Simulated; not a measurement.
# Calculations on B2H2OCl

**1. Relaxation**

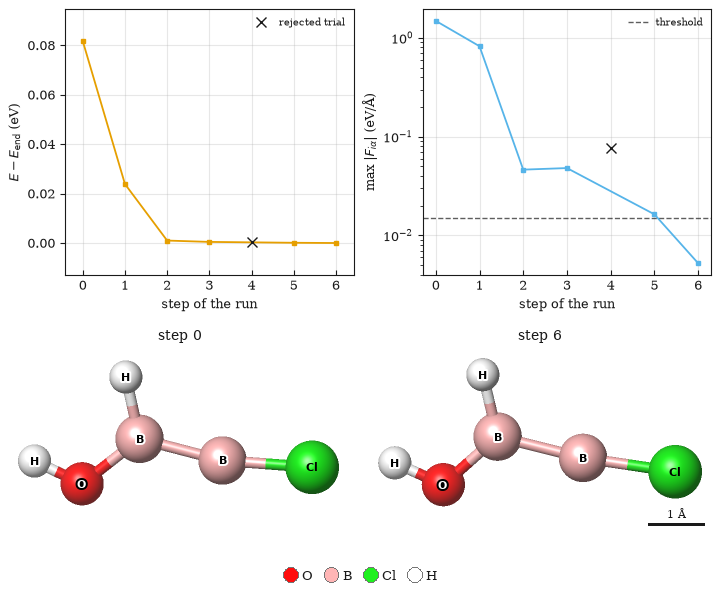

First and last geometry of a relaxation of B₂H₂OCl (multiplicity 2), with the history of the run. A ball-and-stick model, seen at a tilt.

The run was meant to prepare an end point of a later path (torsion) calculation, from a guessed geometry; whether the relaxed structure still is that end point isn't judged here.

Method: UKS B3LYP-D4/def2-mTZVP. Settings: collinear spin; force threshold 0.015 eV/Å; at most 40 steps.

What do the curves and the structures tell?

It converged. The atom that moves furthest after the best rigid fit is the Cl atom (0.099 Å). Largest moves by element: Cl 0.099 Å, H 0.069 Å, B 0.055 Å, O 0.028 Å. Some distances before and after: B–Cl 1.639 → 1.694 Å, B–B 1.554 → 1.597 Å, H–O 0.955 → 0.965 Å, B–H 1.196 → 1.201 Å. Among the angles between lasting bonds that change: B–B–Cl 169.2° → 174.3°, O–B–B 126.3° → 123.6°, O–B–H 118.5° → 121.1°. Over 5 accepted moves (6 points after the start) the energy falls by 0.082 eV. Largest force component: 1.5 eV/Å at the start, 0.0052 eV/Å at the end. The line search rejected the trial step at point 4 of the run, counted from 0.

**2. Relaxation**

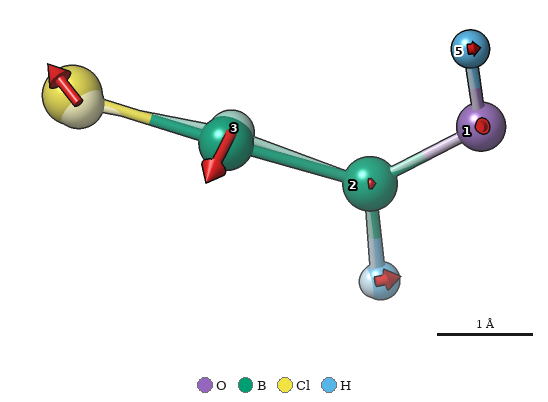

This is a relaxation of B2H2OCl (multiplicity 2). The starting structure is drawn faded, the final one solid; red arrows show the displacements, 5 times their true length. The two geometries are superimposed by the best rigid fit.

Style: ball-and-stick. Shown at a tilt.

The run was meant to prepare an end point of a later path (torsion) calculation, from a guessed geometry; whether the relaxed structure still is that end point isn't judged here.

These are results of an electronic-structure code, UKS B3LYP-D4/def2-mTZVP, not measurements.

Input file:
```yaml
crystal:
  periodic: [false, false, false]
  atoms:
    - { symbol: O, position_ang: [0.20559, 0.85102, -1.1979] }
    - { symbol: B, position_ang: [0.15154, 0.24763, 0.04338] }
    - { symbol: B, position_ang: [0.77323, 0.79306, 1.3595] }
    - { symbol: Cl, position_ang: [1.31029, 1.11369, 2.87438] }
    - { symbol: H, position_ang: [0.67727, 1.68151, -1.21757] }
    - { symbol: H, position_ang: [-0.42259, -0.79674, 0.1466] }
magnetization:
  spin_polarized: true
  initial_magnetization: 1
basis:
  gaussian: { orbitals: def2-mTZVP }
hamiltonian:
  xc: b3lyp
  dispersion: d4
relax:
  f_tol: 0.015
  max_steps: 40
```

Command:
```bash
dft run input.yaml --threads 2 --pin off --max-ram 3072MiB --backend cpu --events-out ev --progress --plain --runs-dir out
```

Q: Describe the change and its energy.

A: The atom that moves furthest after the best rigid fit is B3 (0.15 Å). Largest moves by element: B 0.15 Å, Cl 0.12 Å, H 0.06 Å, O 0.04 Å. Among the contacts that change: B3–Cl4 1.639 → 1.698 Å, B2–B3 1.554 → 1.604 Å, O1–H5 0.955 → 0.965 Å, O1–B2 1.381 → 1.375 Å. Among the angles between lasting bonds that change: O1–B2–B3 126.3° → 129.1°, B2–B3–Cl4 169.2° → 166.5°, O1–B2–H6 118.5° → 116.3°. After 11 geometry steps the energy has fallen by 0.098 eV. The largest force component goes from 1.6 to 0.012 eV/Å. The forces were under the threshold at step 6 (counted from 0), but the run went on from there.

**3. Path**

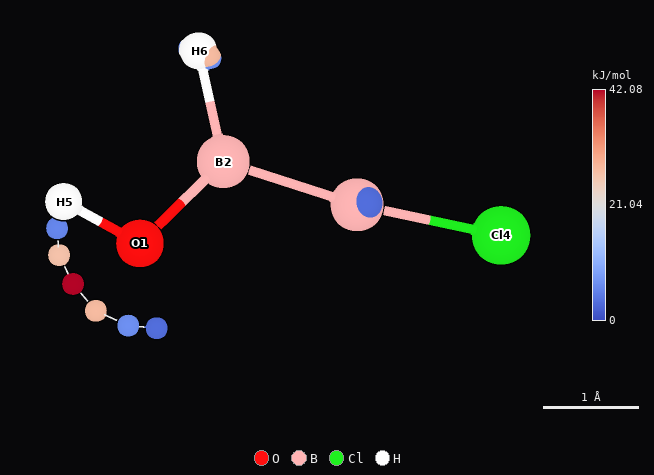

A nudged-elastic-band calculation for B2H2OCl (multiplicity 2). Images are numbered from 0 (start) to 6 (end). The start is drawn whole; smaller spheres mark the moving atoms (B, H) in the later images, joined by lines and coloured by the energy of the image relative to the start. The picture is a ball-and-stick view, seen at a tilt.

Method: UKS B3LYP-D4/def2-mTZVP. Settings: 5 movable images; climbing image; force threshold 0.05 eV/Å; iteration limit 60; starting path through a guess of the saddle point.

What moves, how far, and at what cost in energy?

Answer. The motion is a rotation about the B–O bond by about 180°, with a turn of about 65° about B–B. No bond forms or breaks between the ends. Among the angles between lasting bonds that change up to the highest image: B–O–H 112.7° → 118.8°. The highest point, image 3, lies 42.1 kJ/mol above the start and 38.8 kJ/mol above the end; the end is at +3.3 kJ/mol relative to the start. The band converged in 7 iterations. The largest component of the band force went from 15 to 0.049 eV/Å. The climbing image converged on the top of the path. Its vibrational analysis gives one imaginary mode (673i cm⁻¹), as a transition state must have.

Cost: 35 s on 2 threads of AMD EPYC 9R45 96-Core Processor (Zen 5), with other jobs on the host, peak memory 0.24 GiB.
